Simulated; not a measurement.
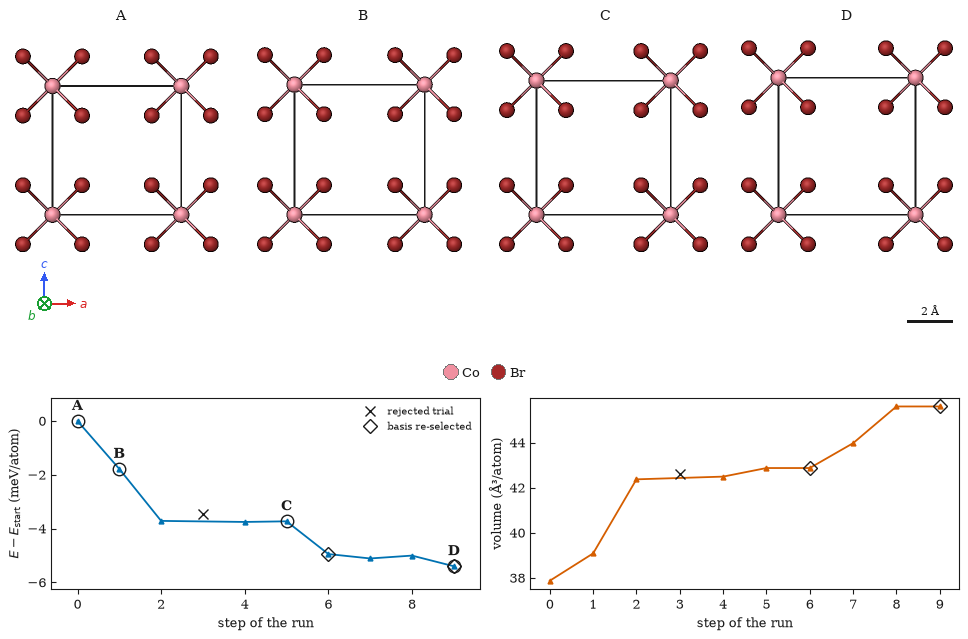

Frames of a relaxation of crystalline CoBr4 (a generated structure, set up in P-43m), marked on the history of the run. Style: ball-and-stick. Shown: the cell of the calculation, along the b axis.

Computed with DFT PBE, scalar-relativistic, plane waves, PAW.

Input file:
```yaml
crystal:
  lattice:
    - [5.7426317402, 0.0, 0.0]
    - [0.0, 5.7426317402, 0.0]
    - [0.0, 0.0, 5.7426317402]
  atoms:
    - { symbol: Co, position: [0.0, 0.0, 0.0], spin: 2.94 }
    - { symbol: Br, position: [0.2294796086, 0.7705203914, 0.7705203914], spin: 0.34 }
    - { symbol: Br, position: [0.7705203914, 0.2294796086, 0.7705203914], spin: 0.34 }
    - { symbol: Br, position: [0.7705203914, 0.7705203914, 0.2294796086], spin: 0.34 }
    - { symbol: Br, position: [0.2294796086, 0.2294796086, 0.2294796086], spin: 0.34 }
basis:
  ecutwfc: 420
kpoints:
  mp_grid: { grid: [6, 6, 6] }
hamiltonian:
  xc: pbe
scf:
  occupations: { method: gaussian, width: 0.01 }
output:
  forces: true
  stress: true
  eigenvalues: true
  populations: true
  write_density: true
  write_potential: true
  elf: true
  volumetric_format: npy
magnetization:
  spin_polarized: true
relax:
  adjacent_minimum: "off"
  f_tol: 0.01
  max_steps: 80
  cell: { stress_tol: 0.05 }
```

Command:
```bash
dft run input.yaml --threads 1 --pin off --max-ram 2560MiB --backend cpu --events-out ev --progress --plain --runs-dir out
```

What happens along the run?

Answer. After 6 accepted moves (9 points after the start) the energy has fallen by 5.4 meV per atom. The largest force component goes from 0.011 to 0.0036 eV/Å. Pressure: 0.25 GPa at the start and 0.01 GPa at the end. The line search rejected the trial step at point 3 of the run, counted from 0. At 2 points the geometry stayed and the basis and grid were re-selected for the new cell (energy shift of 1.2 meV per atom at most each time). The largest moves relative to the cell, 0.15 Å, are those of Br2, Br3, Br4 and Br5. Br2 goes along [−1 1 1]. Co stays in place. The volume changes by +20.4 %, with a = b = c 5.743 → 6.109 Å (+6.4 %). The space group stays P-43m (No. 215). Cost: 2.1 min on 1 thread of AMD EPYC 9R45 96-Core Processor (Zen 5), with other jobs on the host, peak memory 0.68 GiB. Energy changes below include the shifts from bases selected anew. From step 0 to 1: Br atoms move most (0.03 Å), volume +3.2 %, energy −1.8 meV per atom. From step 1 to 5: Br atoms move most (0.07 Å), volume +9.7 %, energy −1.9 meV per atom. From step 5 to 9: Br atoms move most (0.05 Å), volume +6.4 %, energy −1.7 meV per atom.
